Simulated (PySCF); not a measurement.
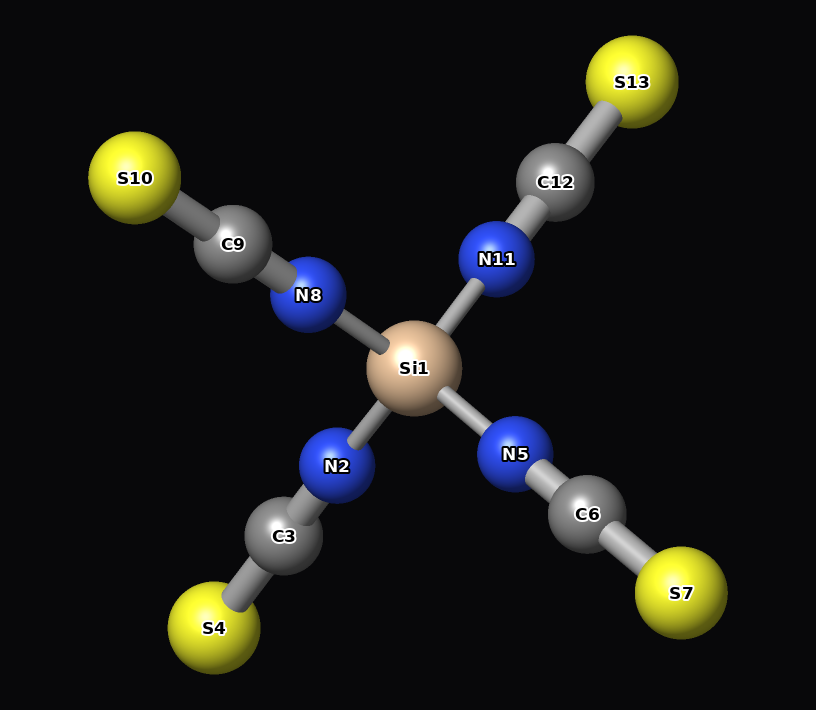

The thickness of each stick grows with its Mayer bond order. Computed geometry: PBE0-D3(BJ)/def2-SVP optimisation. No frequency run is at hand to confirm it as a minimum. Method: PBE0/pcSseg-1 (PySCF 2.14.0).

### Which bond has the highest Mayer bond order?

N2–C3 and N5–C6 and N8–C9 and N11–C12, 1.94, at a length of 1.199 Å.

List the Mayer bond orders of Si1–N2, C6–S7, N2–C3, C3–S4 (one bond of each equivalent set). Atoms whose distances differ by more than 0.02 Å in this geometry are listed apart.

```csv
bond,Mayer order,length (Å)
Si1–N2,0.94,1.696
C6–S7,1.82,1.566
N2–C3,1.94,1.199
C3–S4,1.82,1.566
```

The PBE0/pcSseg-1 NMR shielding run behind this (13 atoms in its input) took 35 s (wall time) on 2 threads of AMD EPYC 9R45, with a peak memory of 2.2 GiB. The host was shared with other jobs, which can slow a run.
